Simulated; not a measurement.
## F on Pd(100): change of the work function

Aim: the work function of Pd(100) at several coverages of F (top site), and the dipole that each adsorbate carries.

Program: an electronic-structure code. Level of theory: plane-wave DFT, PBE-D3(BJ), built-in PAW, in the first sound run; inputs show where later runs differ. Results are calculated unless marked as measured.

## (1) The starting structure

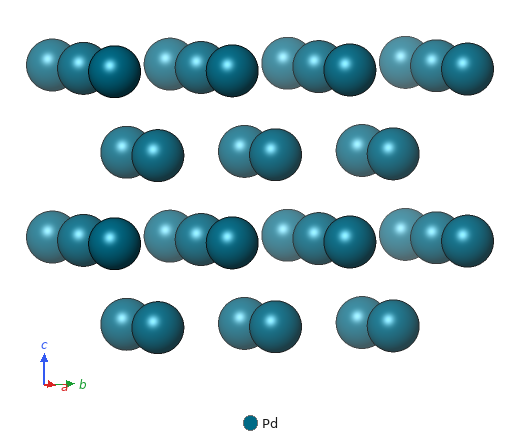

The cell as given, from the side, with the c axis up (palladium blue). 2×3×1 cells are drawn. Some periodic images of atoms are drawn too.

The cell holds 4 atoms: 4 Pd. Cell: a = 2.751 Å, b = 2.751 Å, c = 23.835 Å, α = 90.0°, β = 90.0°, γ = 90.0°. Vacuum lies along c.

## (2) The clean slab

The bare slab comes first, as the zero from which every change is counted. The two lowest layers are held at bulk places and the upper ones relax. The dipole correction removes the false field that a one-sided slab makes across the periodic vacuum, so each face gets a flat vacuum level of its own.

input.yaml

```yaml
crystal:
  lattice:
    - [2.7506453788, 0.0, 0.0]
    - [0.0, 2.7506453788, 0.0]
    - [0.0, 0.0, 23.835]
  atoms:
    - { symbol: Pd, position: [0.5, 0.5, 0.3775959723] }
    - { symbol: Pd, position: [0.0, 0.0, 0.4591986574] }
    - { symbol: Pd, position: [0.5, 0.5, 0.5408013426] }
    - { symbol: Pd, position: [0.0, 0.0, 0.6224040277] }
kpoints:
  mp_grid: { grid: [11, 11, 1] }
hamiltonian:
  xc: pbe
  dispersion: d3bj
scf:
  occupations: { method: fermi_dirac, width: 0.1 }
  convergence: { dr2_threshold: 1.0e-08 }
efield:
  axis: 3
  dipole_correction: true
  ramp_position: 0.97
  ramp_width: 0.06
relax:
  f_tol: 0.02
  max_steps: 60
  constraints: [{ sites: [0, 1] }]
output:
  write_potential: true
  write_density: true
  volumetric_format: npy
```

On the command line:

```bash
> dft run input.yaml --threads 4 --pin off --max-ram 12288MiB --backend cpu --events-out ev --progress --plain --runs-dir out
```

Numbers of over 12 decimals in the logs are rounded to 6 here.

Output:

```text
Engine: dft, aarch64-unknown-linux-gnu
Pseudopotentials: kind: paw
Pseudopotential: Pd, paw, valence charge 18, recommended cutoff 420 eV (normal), Pd.paw
Functional definition: PBE
  parameter kappa = 0.804
  parameter beta = 0.066725
  exchange = pbe_x(kappa = kappa, mu = beta*pi^2/3)
  correlation = pbe_c(beta = beta)
Crystal: 4 atoms, lattice volume = 180.337 Å³
Basis set: ecut = 420 eV, 3579 PW (Γ), exchange–correlation on 40×40×320 points (8 copies of the dense FFT grid, shifted against one another)
Bands: 44, of which v1, the nominal top of the filled ones, is band 36 counted from 1 (35 counted from 0)
Symmetry: 8 space group operations
k-points: 21 of 121
Non-local potential: Pd, projectors of the file, l = 0: 2, l = 1: 2, l = 2: 2, l = 3: 1
PAW form: soft (Blöchl's): semilocal exchange-correlation on the pseudo side does not see the compensation charge
PAW one-centre angular grid: Pd, 590 points (default); XC on 64 Gauss nodes
Initial density: superposition of atomic densities (neutral atoms: chi_scale 0, normalization atom), corrected by the library's trained network
Initial wavefunctions: pseudopotential atomic-orbital guess
Functional: x = pbe(κ = 0.804, μ = 0.219515), c = pbe(β = 0.066725)
SCF iter   1: F=—  HF=-27891.995625 eV  |F-HF|=—  |Δ(HF+E_count)|=         —  Δρ=8.21e-3  dr2=7.83e-1  ethr=1.77e-3  p=0.000 e·Å  D=1.08e-13 V/Å  ΔV_dip=-0.00 eV  dr2_dipole=9.41e-8  V_vac-E_F(+/−)=4.79/4.79 eV  ⟨swp⟩=8.6  Hψ=4200  notcnv=0  defer=8
efield: sawtooth ramp at fractional position 0.9700 (set: `efield.ramp_position`, or a place that a band, a saddle search or an elastic batch's reference lends), width 0.0600; the density the first Hamiltonian is built on has a dipole p = 0.000 e·Å; the dipole correction subtracts the counter field D = 1.08e-13 V/Å, which shifts the + side's vacuum level by -0.00 eV against the − side's; the planar-averaged density in the ramp window peaks in size at 7.1e-6 e/Å³
preconditioner: auto → LDOS  [metal: Δε(μ)=0.013 eV  Ē_g=7.035 eV  σ=0.100 eV  W_gap=0.03  n_scr=28 (ndim 8)  ℏωp=17.5 eV  f_vac=0.617  D(μ)=8.06/eV (n_scr^D=72)  β→1.0]
SCF iter   2: F=—  HF=-27891.979483 eV  |F-HF|=—  |Δ(HF+E_count)|=   1.61e-2  Δρ=7.04e-3  dr2=1.29e-1  ethr=1.09e-3  p=0.000 e·Å  D=1.61e-5 V/Å  ΔV_dip=-0.00 eV  dr2_dipole=1.69e-7  V_vac-E_F(+/−)=5.14/5.14 eV  ⟨swp⟩=2.7  Hψ=1230  notcnv=0  defer=26
SCF iter   3: F=—  HF=-27891.966949 eV  |F-HF|=—  |Δ(HF+E_count)|=   1.25e-2  Δρ=2.89e-3  dr2=7.72e-2  ethr=1.80e-4  p=0.000 e·Å  D=3.33e-6 V/Å  ΔV_dip=-0.00 eV  dr2_dipole=1.22e-8  V_vac-E_F(+/−)=5.03/5.03 eV  ⟨swp⟩=2.2  Hψ=1422  notcnv=0  defer=26
SCF iter   4: F=—  HF=-27891.964531 eV  |F-HF|=—  |Δ(HF+E_count)|=   2.42e-3  Δρ=7.04e-4  dr2=1.47e-3  ethr=1.07e-4  p=0.000 e·Å  D=1.04e-6 V/Å  ΔV_dip=-0.00 eV  dr2_dipole=3.66e-9  V_vac-E_F(+/−)=5.09/5.09 eV  ⟨swp⟩=1.7  Hψ=928  notcnv=0  defer=26
SCF iter   5: F=—  HF=-27891.964892 eV  |F-HF|=—  |Δ(HF+E_count)|=   3.61e-4  Δρ=2.45e-4  dr2=9.01e-5  ethr=2.05e-6  p=0.000 e·Å  D=2.98e-6 V/Å  ΔV_dip=-0.00 eV  dr2_dipole=3.10e-9  V_vac-E_F(+/−)=5.10/5.10 eV  ⟨swp⟩=2.0  Hψ=1383  notcnv=0  defer=26
SCF iter   6: F=—  HF=-27891.965077 eV  |F-HF|=—  |Δ(HF+E_count)|=   1.85e-4  Δρ=4.93e-5  dr2=6.36e-6  ethr=1.25e-7  p=0.000 e·Å  D=2.56e-7 V/Å  ΔV_dip=-0.00 eV  dr2_dipole=1.05e-10  V_vac-E_F(+/−)=5.09/5.09 eV  ⟨swp⟩=2.0  Hψ=1394  notcnv=0  defer=26
SCF iter   7: F=—  HF=-27891.965078 eV  |F-HF|=—  |Δ(HF+E_count)|=   6.59e-7  Δρ=2.18e-5  dr2=1.13e-6  ethr=8.83e-9  p=0.000 e·Å  D=2.07e-7 V/Å  ΔV_dip=-0.00 eV  dr2_dipole=4.90e-12  V_vac-E_F(+/−)=5.09/5.09 eV  ⟨swp⟩=2.8  Hψ=1609  notcnv=0  defer=26
SCF iter   8: F=—  HF=-27891.965078 eV  |F-HF|=—  |Δ(HF+E_count)|=   2.72e-7  Δρ=7.13e-6  dr2=1.40e-7  ethr=1.57e-9  p=0.000 e·Å  D=7.15e-8 V/Å  ΔV_dip=-0.00 eV  dr2_dipole=3.57e-13  V_vac-E_F(+/−)=5.09/5.09 eV  ⟨swp⟩=2.5  Hψ=1586  notcnv=0  defer=26
SCF iter   9: F=—  HF=-27891.965078 eV  |F-HF|=—  |Δ(HF+E_count)|=   1.32e-7  Δρ=2.66e-6  dr2=1.07e-8  ethr=1.94e-10  p=-0.000 e·Å  D=-2.17e-8 V/Å  ΔV_dip=0.00 eV  dr2_dipole=4.96e-13  V_vac-E_F(+/−)=5.09/5.09 eV  ⟨swp⟩=2.1  Hψ=1357  notcnv=0  defer=26
SCF iter  10: F=-27891.965079 eV  HF=-27891.965079 eV  |F-HF|=1.04e-8  |Δ(HF+E_count)|=   7.48e-8  Δρ=6.03e-7  dr2=5.84e-10  ethr=1.39e-11  p=-0.000 e·Å  D=-3.41e-9 V/Å  ΔV_dip=0.00 eV  dr2_dipole=1.19e-13  V_vac-E_F(+/−)=5.09/5.09 eV  ⟨swp⟩=9.1  Hψ=6022  notcnv=0
SCF 1 converged in 10 iterations: F = -27891.965079 eV  dr2 = 5.84e-10
  greatest PAW one-centre occupation: 0.999 electrons in one spin orbital (limit 2), on the Pd atom at site 3 (counted from 0), in its partial waves of l = 0
relax step   1: F+E_penalty+E_count = -27891.96507858 eV  Δ(F+E_penalty+E_count) = +0.000e0 eV  max|allowed force component| = 2.618e-2 eV/Å  Δτ_max = 0.0000 Å  (10 SCF iters, accepted)
Initial density: handed on by an earlier stage of this run
Initial wavefunctions: those handed on with the density
iter 1 solved again at ethr=7.39e-6 eV; its pass at ethr=3.10e-3 eV (dr2=5.32e-3 eV) is discarded
SCF iter   1: F=—  HF=-27891.965908 eV  |F-HF|=—  |Δ(HF+E_count)|=         —  Δρ=1.31e-3  dr2=5.49e-3  ethr=7.39e-6  p=-0.000 e·Å  D=-4.45e-8 V/Å  ΔV_dip=0.00 eV  dr2_dipole=6.62e-4  V_vac-E_F(+/−)=5.10/5.10 eV  ⟨swp⟩=2.0  Hψ=2810  notcnv=0  defer=26
efield: sawtooth ramp at fractional position 0.9700 (set: `efield.ramp_position`, or a place that a band, a saddle search or an elastic batch's reference lends), width 0.0600; the density the first Hamiltonian is built on has a dipole p = -0.000 e·Å; the dipole correction subtracts the counter field D = -4.45e-8 V/Å, which shifts the + side's vacuum level by +0.00 eV against the − side's; the planar-averaged density in the ramp window peaks in size at 1.5e-7 e/Å³
preconditioner: auto → LDOS  [metal: Δε(μ)=0.016 eV  Ē_g=7.243 eV  σ=0.100 eV  W_gap=0.04  n_scr=28 (ndim 8)  ℏωp=17.5 eV  f_vac=0.616  D(μ)=8.09/eV (n_scr^D=72)  β→1.0]
SCF iter   2: F=—  HF=-27891.965951 eV  |F-HF|=—  |Δ(HF+E_count)|=   4.28e-5  Δρ=9.15e-4  dr2=4.40e-3  ethr=7.39e-6  p=0.002 e·Å  D=1.54e-3 V/Å  ΔV_dip=-0.04 eV  dr2_dipole=8.03e-4  V_vac-E_F(+/−)=5.06/5.09 eV  ⟨swp⟩=2.0  Hψ=1479  notcnv=0  defer=26
SCF iter   3: F=—  HF=-27891.965256 eV  |F-HF|=—  |Δ(HF+E_count)|=   6.95e-4  Δρ=2.58e-4  dr2=3.86e-4  ethr=6.12e-6  p=-0.000 e·Å  D=-2.22e-5 V/Å  ΔV_dip=0.00 eV  dr2_dipole=6.53e-5  V_vac-E_F(+/−)=5.10/5.10 eV  ⟨swp⟩=2.0  Hψ=1388  notcnv=0  defer=26
SCF iter   4: F=—  HF=-27891.965230 eV  |F-HF|=—  |Δ(HF+E_count)|=   2.53e-5  Δρ=1.10e-4  dr2=2.96e-5  ethr=5.36e-7  p=0.000 e·Å  D=9.11e-6 V/Å  ΔV_dip=-0.00 eV  dr2_dipole=1.54e-6  V_vac-E_F(+/−)=5.09/5.09 eV  ⟨swp⟩=2.0  Hψ=1356  notcnv=0  defer=26
SCF iter   5: F=—  HF=-27891.965306 eV  |F-HF|=—  |Δ(HF+E_count)|=   7.55e-5  Δρ=2.17e-5  dr2=2.38e-6  ethr=4.11e-8  p=-0.000 e·Å  D=-1.13e-6 V/Å  ΔV_dip=0.00 eV  dr2_dipole=7.63e-7  V_vac-E_F(+/−)=5.09/5.09 eV  ⟨swp⟩=2.7  Hψ=1501  notcnv=0  defer=26
SCF iter   6: F=—  HF=-27891.965304 eV  |F-HF|=—  |Δ(HF+E_count)|=   1.99e-6  Δρ=1.11e-5  dr2=4.12e-7  ethr=3.30e-9  p=-0.000 e·Å  D=-2.31e-5 V/Å  ΔV_dip=0.00 eV  dr2_dipole=3.00e-8  V_vac-E_F(+/−)=5.09/5.09 eV  ⟨swp⟩=2.0  Hψ=1258  notcnv=0  defer=26
SCF iter   7: F=—  HF=-27891.965304 eV  |F-HF|=—  |Δ(HF+E_count)|=   1.15e-7  Δρ=6.43e-6  dr2=1.52e-7  ethr=5.72e-10  p=-0.000 e·Å  D=-2.28e-5 V/Å  ΔV_dip=0.00 eV  dr2_dipole=2.79e-9  V_vac-E_F(+/−)=5.09/5.09 eV  ⟨swp⟩=1.4  Hψ=969  notcnv=0  defer=26
SCF iter   8: F=—  HF=-27891.965304 eV  |F-HF|=—  |Δ(HF+E_count)|=   1.50e-8  Δρ=2.75e-6  dr2=4.45e-8  ethr=2.11e-10  p=-0.000 e·Å  D=-2.10e-5 V/Å  ΔV_dip=0.00 eV  dr2_dipole=9.69e-10  V_vac-E_F(+/−)=5.09/5.09 eV  ⟨swp⟩=1.3  Hψ=905  notcnv=0  defer=26
SCF iter   9: F=-27891.965304 eV  HF=-27891.965304 eV  |F-HF|=1.52e-8  |Δ(HF+E_count)|=   3.52e-8  Δρ=9.16e-7  dr2=3.20e-9  ethr=1.39e-11  p=-0.000 e·Å  D=-2.17e-5 V/Å  ΔV_dip=0.00 eV  dr2_dipole=2.01e-10  V_vac-E_F(+/−)=5.09/5.09 eV  ⟨swp⟩=8.0  Hψ=6200  notcnv=0
SCF 2 converged in 9 iterations: F = -27891.965304 eV  dr2 = 3.20e-9
  greatest PAW one-centre occupation: 0.999 electrons in one spin orbital (limit 2), on the Pd atom at site 0 (counted from 0), in its partial waves of l = 0
relax step   2: F+E_penalty+E_count = -27891.96530405 eV  Δ(F+E_penalty+E_count) = -2.255e-4 eV  max|allowed force component| = 1.032e-2 eV/Å  Δτ_max = 0.0185 Å  (9 SCF iters, accepted)
NSCF: frozen V_eff on 21 k-points
the band table was solved once a step of the walk had ended and its energy, with any forces and stress, was formed, with the checks that follow a solve (5111 applications of the Hamiltonian). They found nothing against the state; the energy, forces and stress were not computed again (output.eigenvalues in the input reference)
WARN: The output density's exchange-correlation potential varies sharply where the density is thin. Do not read a vacuum level from v_tot or v_xc, or from such a field of the output density. On a cell that repeats whose density bears no net charge and no dipole along the vacuum's axis use v_es (v_loc + v_h of the components); under efield.dipole_correction with no amplitude use v_es + v_field, which holds any externa [...]
SCF converged after 9 iterations
Free energy (F): -27891.965304 eV
Harris-Foulkes:  -27891.965304 eV  (|F-HF|=1.52e-8)
Internal energy: -27891.709827 eV  (E = F + TS)
E sigma→0 (E₀):  -27891.837566 eV
Entropy (-TS):   -0.255477 eV (-63.869 meV/atom)
Fermi energy:    3.069381 eV
Dipole field:    D = -0.000002 V/Å  (p = -0.000002 e·Å, saw-weighted, corrected)
Work function:   Φ+ = 5.0948 eV   Φ− = 5.0947 eV
Levels:          The Fermi level and band energies are counted from a zero that moves with the ramp; work functions are not
--- Per-component energies (eV) ---
  E_band       = -1733.083076
  E_kinetic    = 2054.283676
  E_local      = -120697.767106  (includes V_loc(G=0)·N_el)
  E_nonlocal   = 870.632932
  E_hartree    = 59101.385650
  E_xc         = -672.368212
  E_vxc        = -843.161485  (∫ρ·V_xc dr)
  E_paw        = -15002.311783  (= ΣΔE_a)
  E_vpaw       = -1319.848578  (= ΣTr[D̂ρ^β])
  E_aug_tail   = 0.000903  (compensation charges beyond the density's cutoff)
  E_efield     = 0.000000  (sawtooth field / dipole correction)
  E_vefield    = 0.000001  (∫n·V_field dr)
  E_ewald      = 46456.325262
  E_disp       = -1.891149  (pairwise vdW)
  E_smearing   = -0.255477  (= −TS)
  E_closure    = 0.000000  (closes the sum)
  Σ components = -27891.965304   (vs F -27891.965304, Δ=0.00e0)
--- Forces (eV/Å), atoms counted from 1 ---
  atom   1  Pd     0.00000000     0.00000000    -0.02439342
  atom   2  Pd     0.00000000     0.00000000     0.04153907
  atom   3  Pd    -0.00000000     0.00000000    -0.00684426
  atom   4  Pd    -0.00000000     0.00000000    -0.01032440
  max |Σ_I F_I| component: 2.30e-5 eV/Å
--- Band table (eV; the first three rows and the last of 21) ---
  k-point 0: bands = [... 32 lower, 2.4469, 2.5061, 2.5061, 2.9113, 3.0553, 3.1697, 3.1697, 4.1952, ... 4 higher]
  k-point 1: bands = [... 32 lower, 2.2426, 2.2944, 2.6929, 2.7753, 2.9229, 2.9757, 3.2092, 4.6310, ... 4 higher]
  k-point 2: bands = [... 32 lower, 1.9453, 2.0886, 2.5741, 2.6020, 2.9752, 3.1897, 3.3220, 5.5003, ... 4 higher]
  k-point 20: bands = [... 32 lower, 3.1759, 3.2541, 3.5511, 3.5998, 7.0034, 7.8577, 9.1939, 10.1318, ... 4 higher]
--- Relaxed structure (2 steps of the walk, 2 accepted, 0 SCFs on fresh bases) ---
  F+E_penalty+E_count = -27891.96530405 eV   max|allowed force component| = 1.032e-2 eV/Å
  atoms:
    - { symbol: Pd, position: [0.5, 0.5, 0.377596] }
    - { symbol: Pd, position: [0.0, 0.0, 0.459199] }
    - { symbol: Pd, position: [0.5, 0.5, 0.541300] }
    - { symbol: Pd, position: [0, 0.0, 0.623182] }
```

Elapsed: 9.8 s, on 4 threads of Arm Neoverse V1, shared host; peak memory 0.5 GiB; 36 s of CPU time.

Relaxation path:

```csv
step,energy less that of the first step (eV),largest force component (eV/Å)
1,0.0000,0.0262
2,-0.0002,0.0103
```

The run keeps the 8 symmetry operations that it works with, so distortions that break them were not tested.

The atoms that moved most (Å):

```csv
atom,dx,dy,dz,length
Pd4,0.000,0.000,0.019,0.019
Pd3,0.000,0.000,0.012,0.012
```

Final coordinates:

```xyz
4
Lattice="2.7506 0.0000 0.0000 0.0000 2.7506 0.0000 0.0000 0.0000 23.8350" Properties=species:S:1:pos:R:3
Pd    1.3753    1.3753    9.0000
Pd    0.0000    0.0000   10.9450
Pd    1.3753    1.3753   12.9019
Pd    0.0000    0.0000   14.8535
```

Numbers from this step:

| Quantity | Value |
| --- | --- |
| energy at zero smearing | -27891.8376 eV |
| work function, upper face | 5.095 eV |
| dipole along the normal | -1.65e-6 e·Å |

Running mean over 1.945 Å of the planar mean; the ramp of the sawtooth is left out. Electron's electrostatic potential energy less the Fermi level against z:

```csv
z (Å),electron's electrostatic potential energy less the Fermi level (eV)
4,5.09
6,5.06
8,-1.68
10,-8.48
12,-8.54
14,-8.40
16,-0.198
18,5.07
20,5.09
```

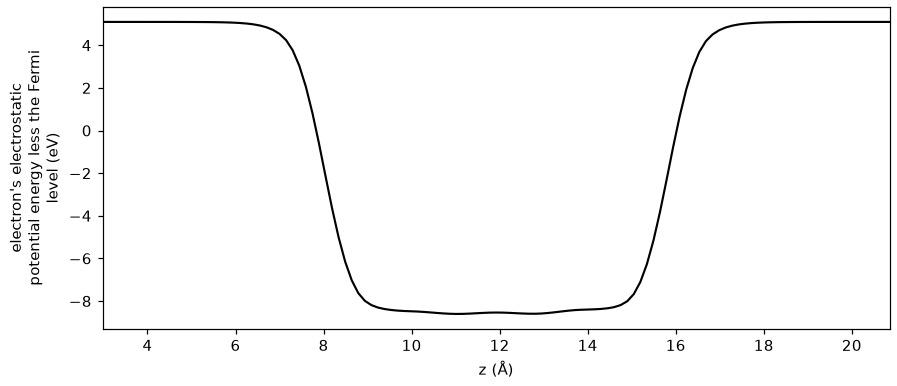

Electron's electrostatic potential energy less the Fermi level, plotted against z.

The relaxation took 2 steps and lowered the energy by 2.3e-4 eV; the largest force on the free atoms ends at 0.010 eV/Å.

The work function of the upper face is 5.09 eV.

[end of part 1 of 5]

[Logs are printed without paths, hosts, clocks, repeated set-up lines and the standing remarks that a program may print on its own settings, such as how far it seeks lower states.]

[Hosts, paths, dates, database ids (printed as entryN), source tags and the programs' standing remarks are cut or masked in the printed files.]

[Maps of the electrostatic potential energy from the program leave out the sawtooth potential of an applied field or a dipole correction, so their vacuum need not be flat; planar profiles and work functions include it.]
